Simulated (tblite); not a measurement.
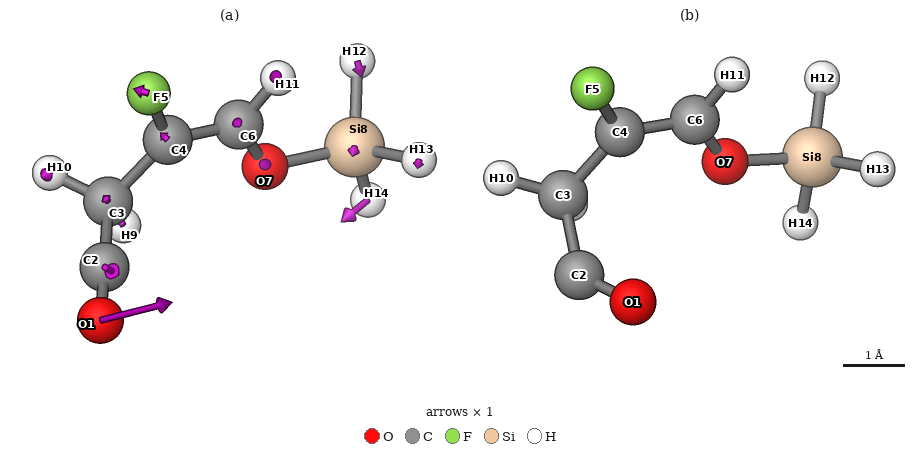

The structure of C$_{4}$H$_{6}$FO$_{2}$Si (multiplicity 2) before (left) and after (right) a relaxation, at one scale. The purple arrows give the displacements, at their true length.

The picture is a ball-and-stick view, seen at a tilt.

All numbers below come from GFN2-xTB geometry optimisation, gas phase in tblite 0.8.0. 

> What changed between the two?

The largest move after the best rigid fit is that of O1, 1.37 Å. Largest moves by element: O 1.37 Å, H 0.70 Å, C 0.50 Å, F 0.28 Å, Si 0.21 Å. Some distances before and after: C2–C3 1.452 → 1.497 Å, Si8–H12 1.497 → 1.465 Å, C6–O7 1.371 → 1.341 Å, Si8–H14 1.482 → 1.452 Å. Bond angles that change, for instance: O1–C2–C3 179.0° → 134.1°, O7–Si8–H14 109.5° → 98.0°, C6–O7–Si8 120.3° → 131.4°. Among other motions, groups turn about C3–C4 by about 25°. The energy falls by 70.3 kJ/mol in 109 geometry steps.

Timing: the GFN2-xTB geometry optimisation behind this (14 atoms in its input) took 0.57 s of wall time on one thread of Arm Neoverse V2, with a peak memory of 0.18 GiB. The host was shared, so the time is rough.
